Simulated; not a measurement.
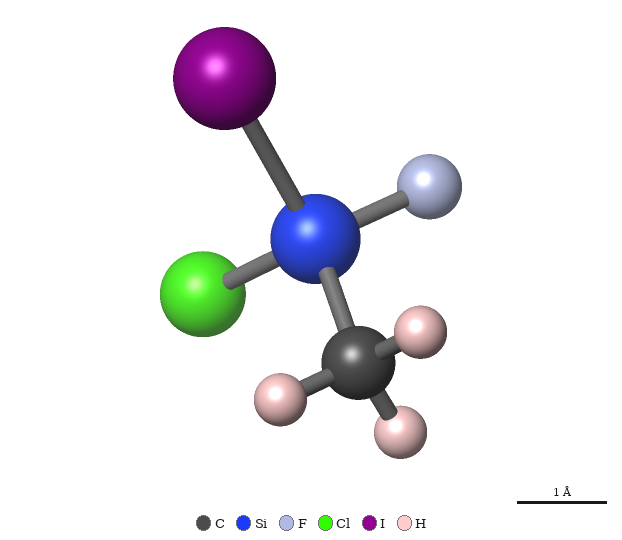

Starting geometry of the run.

Input file:

```yaml
crystal:
  periodic: [false, false, false]
  atoms:
    - {symbol: C, position_ang: [-0.764663, -0.337300, 0.625597]}
    - {symbol: Si, position_ang: [0.646022, 0.129852, -0.459878]}
    - {symbol: F, position_ang: [1.966710, -0.606984, 0.026090]}
    - {symbol: Cl, position_ang: [0.312811, -0.454316, -2.382934]}
    - {symbol: I, position_ang: [1.083170, 2.513677, -0.401979]}
    - {symbol: H, position_ang: [-0.915591, -1.418836, 0.587940]}
    - {symbol: H, position_ang: [-0.558167, -0.041535, 1.656120]}
    - {symbol: H, position_ang: [-1.678090, 0.158444, 0.293242]}
basis:
  gaussian: {orbitals: def2-SVP}
hamiltonian: {xc: {name: revPBE}, dispersion: d3bj}
md: {timestep: 2 fs, n_steps: 30, ensemble: nvt_nose_hoover, temperature: 1500, initial_velocities: maxwell_boltzmann, seed: 698}
```

Command:

```sh
dft run in.yaml --threads 4 --pin off --events-out ev --progress --plain --max-ram 10444MiB
```

What the program printed (its end):

```
mean field -32294.01015094 eV, -1186.7829833806 hartree, gradient 7.5e-6 eV, S^2 0.000000; 1 other end points of the search recorded, 0 dependent functions left out
the calculation of the forces begins
reference -32294.01019170 eV, -1186.7829848787 hartree; 37, 37 occupied and 68, 68 virtual orbitals, 1187 factors
md step    30: t =    60.00 fs  T =   728.6 K  F+E_penalty+E_count = -32294.55327434 eV  E_kin = 0.565044 eV  conserved = -32294.07382762 eV  (28 SCF iters, 5 dispersion substeps)
Total energy: -32294.55331511 eV, -1186.8029442957 hartree
Atom 0 at    -0.743563    -0.285650     0.524246 Å, force    -3.329496     2.378297     0.756391 eV/Å
Atom 1 at     0.640393     0.009409    -0.645157 Å, force     1.087866     2.207862     2.776022 eV/Å
Atom 2 at     2.028053    -0.502043     0.116251 Å, force    -0.542048    -0.377353    -0.903569 eV/Å
Atom 3 at     0.223166    -0.656336    -2.464126 Å, force     0.050449    -0.533390    -1.471185 eV/Å
Atom 4 at     1.100965     2.573465    -0.341905 Å, force    -0.270706    -1.009426    -0.530874 eV/Å
Atom 5 at    -1.136712    -1.264818     0.660231 Å, force    -0.119046    -1.960079    -0.267155 eV/Å
Atom 6 at    -0.523101     0.013819     1.591065 Å, force     0.215849     0.250628    -0.753964 eV/Å
Atom 7 at    -1.830510     0.289110     0.248886 Å, force     2.907132    -0.956539     0.394334 eV/Å
Dipole moment:    -0.432710    -0.371999    -0.008022 e Å
```

The calculation finished and met its thresholds.

Cost: the calculation behind this (8 atoms in its input) took 22 s on 4 threads of Intel Xeon Platinum 8488C. The host was shared, so the time is rough. The program was a development build.
